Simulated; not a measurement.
# BClH6N2: the cost of one run

Program: an electronic-structure code. Level of theory: RKS PBE-D4/6-31G*. These are calculated values, not measurements.

**1. The system as given**

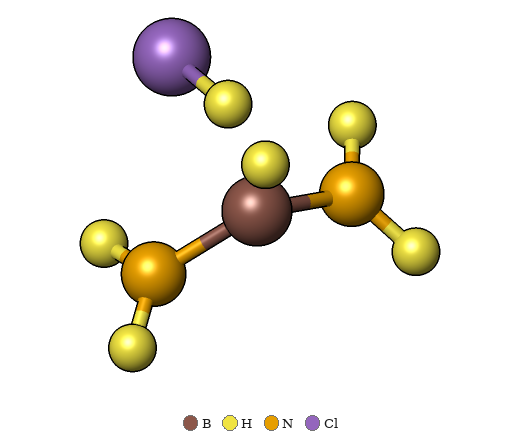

The starting structure, seen from a free direction (boron brown, hydrogen yellow, nitrogen amber, chlorine purple).

As a file:

```xyz
10

B     0.0000    0.0000    0.0000
H     0.0000    0.0000    1.5400
N     1.3423    0.0000   -0.7750
H     1.8089   -0.9179   -1.0268
H     1.7937    0.9179   -1.0532
N    -1.3423    0.0000   -0.7750
H    -2.0112   -0.8164   -0.6764
H    -1.5914    0.8164   -1.4036
Cl   -0.2702    2.0319    0.6811
H    -0.1156    0.8691    1.6586
```

**2. A restrained relaxation towards end A**

Springs on the bonds that form and break draw the guess towards this end; the thresholds are loose.

Contents of input.yaml:

```yaml
crystal:
  periodic: [false, false, false]
  atoms:
    - { symbol: B, position_ang: [0.0, 0.0, 0.0] }
    - { symbol: H, position_ang: [0.0, 0.0, 1.54] }
    - { symbol: "N", position_ang: [1.3423, 0.0, -0.775] }
    - { symbol: H, position_ang: [1.8089, -0.9179, -1.0268] }
    - { symbol: H, position_ang: [1.7937, 0.9179, -1.0532] }
    - { symbol: "N", position_ang: [-1.3423, 0.0, -0.775] }
    - { symbol: H, position_ang: [-2.0112, -0.8164, -0.6764] }
    - { symbol: H, position_ang: [-1.5914, 0.8164, -1.4036] }
    - { symbol: Cl, position_ang: [-0.2702, 2.0319, 0.6811] }
    - { symbol: H, position_ang: [-0.1156, 0.8691, 1.6586] }
basis:
  gaussian: { orbitals: "6-31G*" }
hamiltonian:
  xc: pbe
  dispersion: d4
relax:
  f_tol: 0.15
  max_steps: 25
  restrain:
    - { distance: [0, 8], at: 3.06, k: 30.0 }
    - { distance: [9, 1], at: 1.86, k: 30.0 }
    - { distance: [0, 1], at: 1.19, k: 30.0 }
    - { distance: [9, 8], at: 1.37, k: 30.0 }
```

Launch:

```console
$ dft run input.yaml --threads 1 --pin off --max-ram 2048MiB --backend cpu --events-out ev --progress --plain --runs-dir out
```

**Question.** How long does this run take on 1 thread of Arm Neoverse V2, shared host, and how much memory does it need?

About 26 s, with a peak of 0.12 GiB.
